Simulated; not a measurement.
# Calculations on CH₄FNSi

### Relaxation

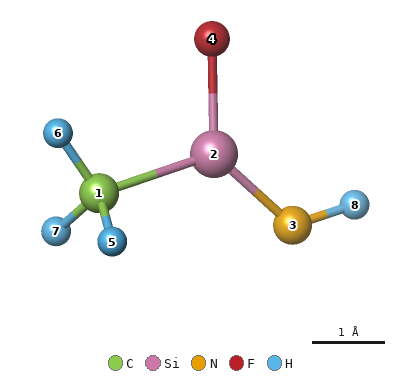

Starting structure of CH4FNSi. The picture is a ball-and-stick view, seen at a tilt.

The run was meant to prepare an end point of a later path (torsion) calculation, from a guessed geometry; whether the relaxed structure still is that end point isn't judged here.

Theory: RKS B3LYP/def2-SVP.

Input
```yaml
crystal:
  periodic: [false, false, false]
  atoms:
    - { symbol: C, position_ang: [-0.27334, 1.09639, -0.41257] }
    - { symbol: Si, position_ang: [0.03161, -0.68975, 0.06425] }
    - { symbol: "N", position_ang: [0.92533, -1.15021, 1.31655] }
    - { symbol: F, position_ang: [-0.78345, -1.55564, -1.03926] }
    - { symbol: H, position_ang: [0.66797, 1.61137, -0.58036] }
    - { symbol: H, position_ang: [-0.87525, 1.17545, -1.31629] }
    - { symbol: H, position_ang: [-0.786, 1.62216, 0.38778] }
    - { symbol: H, position_ang: [1.09314, -2.10977, 1.57989] }
basis:
  gaussian: { orbitals: def2-SVP }
hamiltonian:
  xc: b3lyp
relax:
  f_tol: 0.015
  max_steps: 40
```

Run as
```bash
dft run input.yaml --threads 1 --pin off --max-ram 2048MiB --backend cpu --events-out ev --progress --plain --runs-dir out
```

> Where does the relaxation end?

F4 moves most after the best rigid fit: 0.69 Å. By element the largest moves are F 0.69 Å, H 0.68 Å, N 0.33 Å, Si 0.10 Å, C 0.03 Å. Among the contacts that change: C1–Si2 1.874 → 1.852 Å, Si2–N3 1.606 → 1.587 Å, C1–H5 1.086 → 1.098 Å, N3–H8 1.009 → 1.017 Å. Among the angles between lasting bonds that change: C1–Si2–F4 104.7° → 107.6°, H5–C1–H7 107.1° → 109.3°, N3–Si2–F4 131.1° → 128.9°. Among other motions, groups turn about C1–Si2 by about 55°. The energy falls by 6.29 kJ/mol in 16 accepted moves (19 points after the start). Largest force component: 0.8 eV/Å at the start, 0.01 eV/Å at the end. The line search rejected the trial steps at points 9, 12, 16 of the run, counted from 0.

Step by step:

| step | E − E(0), kJ/mol | largest force component, eV/Å | note |
| --- | --- | --- | --- |
| 0 | 0.00 | 0.7962 |  |
| 1 | -2.88 | 0.3293 |  |
| 2 | -3.37 | 0.1243 |  |
| 3 | -3.44 | 0.0771 |  |
| 4 | -3.52 | 0.0660 |  |
| 5 | -3.60 | 0.1106 |  |
| 6 | -3.70 | 0.1369 |  |
| 7 | -3.89 | 0.1934 |  |
| 8 | -4.21 | 0.2017 |  |
| 9 | -3.91 | 0.4850 | rejected |
| 10 | -5.00 | 0.0606 |  |
| 11 | -5.54 | 0.1245 |  |
| 12 | -5.42 | 0.3196 | rejected |
| 13 | -5.92 | 0.0222 |  |
| 14 | -6.09 | 0.1123 |  |
| 15 | -6.13 | 0.1136 |  |
| 16 | -6.11 | 0.1212 | rejected |
| 17 | -6.17 | 0.0782 |  |
| 18 | -6.28 | 0.0288 |  |
| 19 | -6.29 | 0.0103 |  |

The structure at the end:

```xyz
8

C    -0.2415    1.0972   -0.4194
Si   -0.0412   -0.6637    0.1198
N     1.1350   -1.1637    1.0612
F    -1.2580   -1.5206   -0.5397
H     0.5722    1.7089   -0.0066
H    -0.2303    1.1668   -1.5187
H    -1.2088    1.4955   -0.0739
H     1.2726   -2.1204    1.3772
```

After the run, drawn alike:

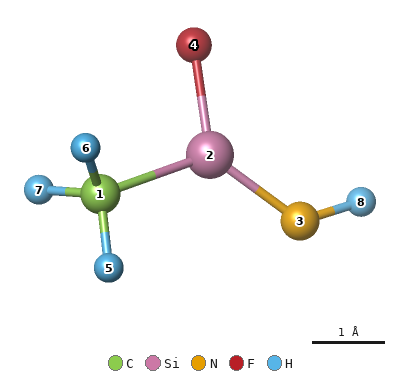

### Relaxation

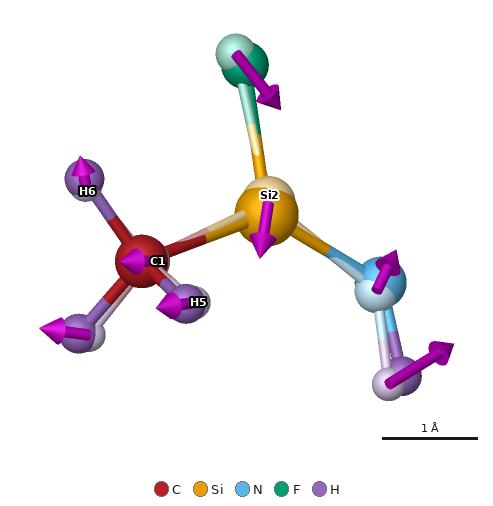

This is a relaxation of CH₄FNSi. The starting structure is drawn faded, the final one solid; purple arrows show the displacements, magnified 5 times. The two geometries are superimposed by the best rigid fit.

A ball-and-stick model, seen from a free direction.

The run was meant to prepare an end point of a later path (torsion) calculation, from a guessed geometry; whether the relaxed structure still is that end point isn't judged here.

All numbers below come from RKS B3LYP/def2-SVP. (no spin polarisation; force threshold 0.015 eV/Å; at most 40 steps)

Q: Describe the change and its energy.

A: An H atom moves most after the best rigid fit: 0.20 Å. Largest moves by element: H 0.20 Å, F 0.16 Å, Si 0.13 Å, N 0.11 Å, C 0.08 Å. Near-neighbour distances that change, for instance: C–H 1.086 → 1.102 Å, N–Si 1.606 → 1.591 Å, H–N 1.009 → 1.017 Å. Bond angles that change, for instance: N–Si–F 131.1° → 117.0°, C–Si–N 124.2° → 136.5°. After 4 geometry steps the energy has fallen by 0.223 eV. Largest force component: 1.3 eV/Å at the start, 0.011 eV/Å at the end.

### Path

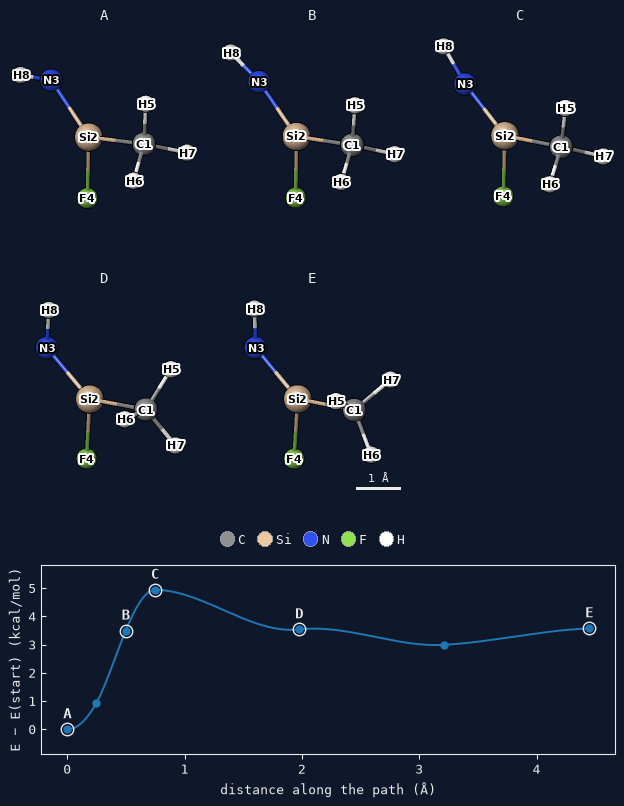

A search for the minimum-energy path of CH$_{4}$FNSi by the nudged elastic band. Images are numbered from 0 (start) to 6 (end). Frames A to E are images 0, 2, 3, 4, 6. Style: ball-and-stick. Shown from a free direction.

The calculation used RKS B3LYP/def2-SVP. Run with 5 movable images; climbing image; force threshold 0.05 eV/Å; iteration limit 55; starting path through a guess of the saddle point.

Describe the mechanism and the energy profile.

Relative to the start the highest point is image 3 at +4.94 kcal/mol and the end lies at +3.58 kcal/mol, but the profile dips to +3.00 kcal/mol at image 5 on the way, so there is an intermediate minimum on the way. The motion is an in-plane inversion: the angle Si2–N3–H8 opens from 126° to 167° on the way and closes on the other side (123° at the end). No bond forms or breaks between the ends. Bond angles that change up to the highest image, for instance: Si2–N3–H8 125.5° → 167.3°, C1–Si2–N3 123.5° → 133.2°. The band converged in 21 iterations. The largest component of the band force went from 9 to 0.038 eV/Å. The climbing image converged on the top of the path. Its vibrational analysis gives one imaginary mode (416i cm⁻¹), as a transition state must have.

The run took roughly 5 core-minutes on a shared host.
